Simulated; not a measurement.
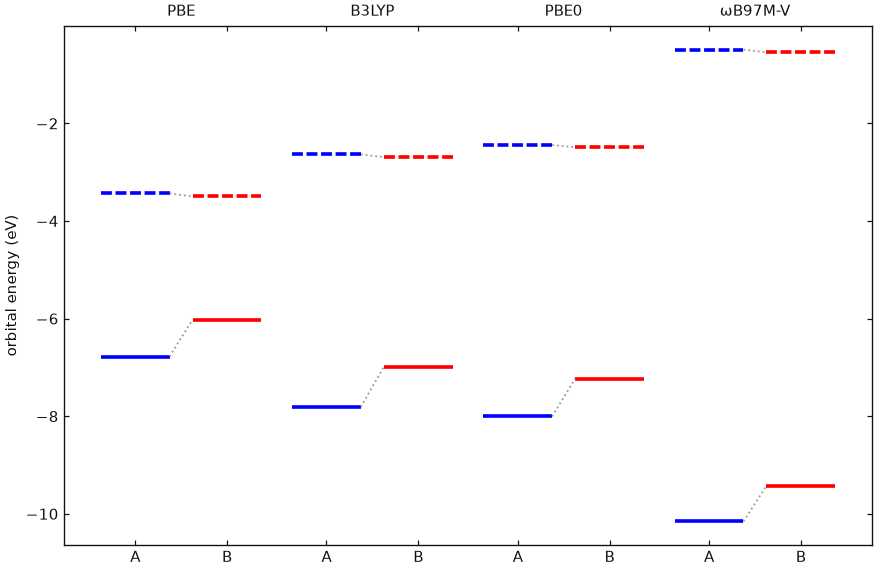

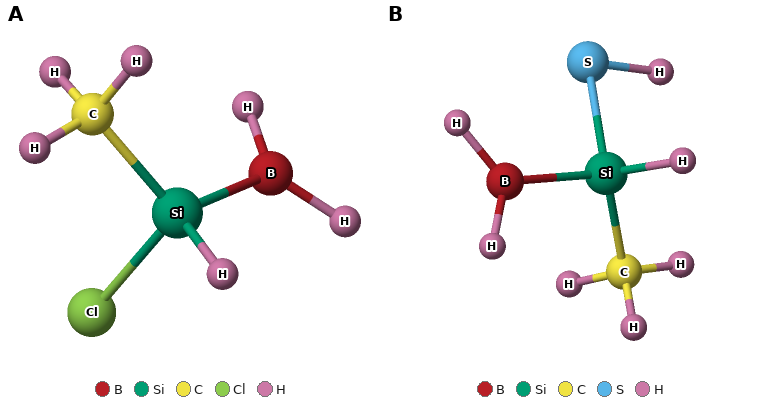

One change: A, CH₆BClSi (SMILES B[Si@@H](C)Cl), becomes B, CH₇BSSi (SMILES B[Si@@H](C)S). Cl on Si is replaced by SH. HOMO (solid) and LUMO (dashed) computed in def2-TZVPP at PBE0-D4/def2-TZVP geometries, both minima by their frequencies, gas phase.

### What does the change do to HOMO and LUMO?

PBE: the HOMO rises by 0.76 eV, the LUMO falls by 0.06 eV, and the separation goes from 3.34 to 2.52 eV. B3LYP: the HOMO rises by 0.82 eV, the LUMO falls by 0.06 eV, and the separation goes from 5.17 to 4.29 eV. PBE0: the HOMO rises by 0.78 eV, the LUMO falls by 0.04 eV, and the separation goes from 5.56 to 4.74 eV. ωB97M-V: the HOMO rises by 0.73 eV, the LUMO falls by 0.06 eV, and the separation goes from 9.67 to 8.88 eV.

### Do the functionals agree on the effect?

They agree on the direction for both levels; the HOMO shift lies between 0.73 and 0.82 eV and the LUMO shift between −0.06 and −0.04 eV, while the separations themselves differ by up to 6.4 eV between functionals.
